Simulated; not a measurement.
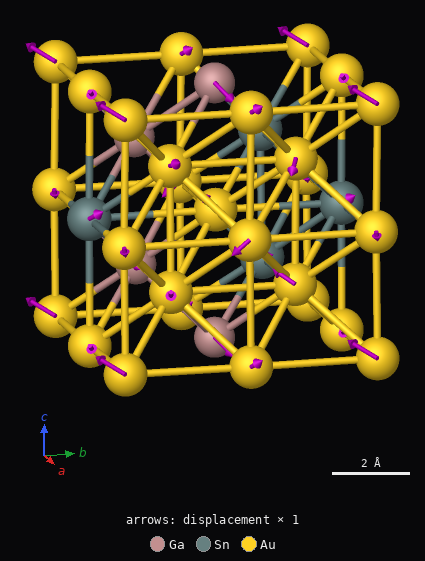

This is a relaxation of crystalline Ga3Sn3Au10 (a generated structure, set up in P1) (coarse preliminary run). The starting structure is drawn; purple arrows show the displacements (the part carried along by the change of the cell is left out), at their true length.

A ball-and-stick model of the cell of the calculation, seen slightly off an axis.

Case: elements placed on the bcc lattice with like neighbours.

Method: DFT PBEsol, scalar-relativistic, plane waves, PAW.

Input file:
```yaml
crystal:
  lattice:
    - [6.84702128, 0.0, 0.0]
    - [0.0, 6.84702128, 0.0]
    - [0.0, 0.0, 6.84702128]
  atoms:
    - { symbol: Ga, position: [0.2470535553, 0.2553526489, 0.2484025923] }
    - { symbol: Ga, position: [0.5002220654, 0.4976862103, 0.0028700184] }
    - { symbol: Ga, position: [0.2537377892, 0.2472637857, 0.7499000636] }
    - { symbol: Sn, position: [0.5039567821, 0.9994683468, 0.5008273932] }
    - { symbol: Sn, position: [0.2525839749, 0.7549329134, 0.2455989229] }
    - { symbol: Sn, position: [0.2456647551, 0.7487743513, 0.7467442894] }
    - { symbol: Au, position: [0.9999915932, 0.0056829439, 0.002186474] }
    - { symbol: Au, position: [0.5047707561, 0.0011142969, 0.0013501565] }
    - { symbol: Au, position: [0.9990173547, 0.5046913339, 0.0004713871] }
    - { symbol: Au, position: [0.9997531219, 0.9997483642, 0.5004737315] }
    - { symbol: Au, position: [0.7516413581, 0.2549613195, 0.2535560764] }
    - { symbol: Au, position: [6.22009e-05, 0.4979492727, 0.5002863959] }
    - { symbol: Au, position: [0.5017904983, 0.5009908682, 0.5044819756] }
    - { symbol: Au, position: [0.7456846653, 0.7487993145, 0.2520093667] }
    - { symbol: Au, position: [0.7506778358, 0.2510772019, 0.7495222678] }
    - { symbol: Au, position: [0.7502773686, 0.7507704263, 0.7466981683] }
  symmetry: { detect: false }
basis:
  ecutwfc: 420
kpoints:
  mp_grid: { grid: [2, 2, 2], shift: [0.5, 0.5, 0.5] }
hamiltonian:
  xc: pbesol
scf:
  occupations: { method: gaussian, width: 0.1 }
  lower_state_search: "off"
output:
  forces: true
  stress: true
  eigenvalues: true
relax:
  adjacent_minimum: "off"
  f_tol: 0.04
  max_steps: 50
  cell: { stress_tol: 0.3 }
```

Launched with:
```bash
dft run input.yaml --threads 4 --pin off --max-ram 9216MiB --backend cpu --events-out ev --progress --plain --runs-dir out
```

### What happened in the run?

Au7 moves most relative to the cell: 1.15 Å along [−3 −2 1]. By element the largest moves are Au 1.15 Å, Ga 0.85 Å, Sn 0.57 Å. The drawn cell changes as follows: a 6.847 → 6.782 Å (−1.0 %), b 6.847 → 6.789 Å (−0.8 %), c 6.847 → 6.621 Å (−3.3 %), α 90.0° → 89.1°, β 90.0° → 92.8°, γ 90.0° → 85.8°; the volume changes by −5.4 %. Near-neighbour distances that change, for instance: Ga1–Au7 2.937 → 3.961 Å, Ga3–Au7 2.956 → 3.952 Å, Au7–Au9 3.417 → 4.395 Å, Ga3–Au15 3.445 → 2.603 Å. New near contacts form, among them: Ga3–Au15 (3.44 → 2.60 Å). Bond angles that change, for instance: Sn5–Au7–Au15 178.5° → 119.5°, Sn6–Ga2–Au11 179.5° → 140.7°, Au14–Au7–Au15 109.3° → 147.5°. The space group stays P1 (No. 1). Over 15 accepted moves (18 points after the start) the energy falls by 2.818 eV per cell of the calculation. Largest force component: 1.6 eV/Å at the start, 0.036 eV/Å at the end. The pressure goes from −8.35 to 0.02 GPa. The line search rejected the trial steps at points 10, 16 of the run, counted from 0. The SCF was repeated once at an unchanged geometry on a basis and grid sized afresh for the cell, which shifted the energy by 4.9 meV per cell of the calculation at most.

Limits of the set-up: the k-point mesh may be coarse for a cell with partly filled bands.

Timing: the PBEsol cell relaxation behind this (16 atoms in its input) needed 3.3 min of wall time on 4 threads of Arm Neoverse V2, with a peak memory of 1.3 GiB. The host was shared with other jobs. The program was a development build.
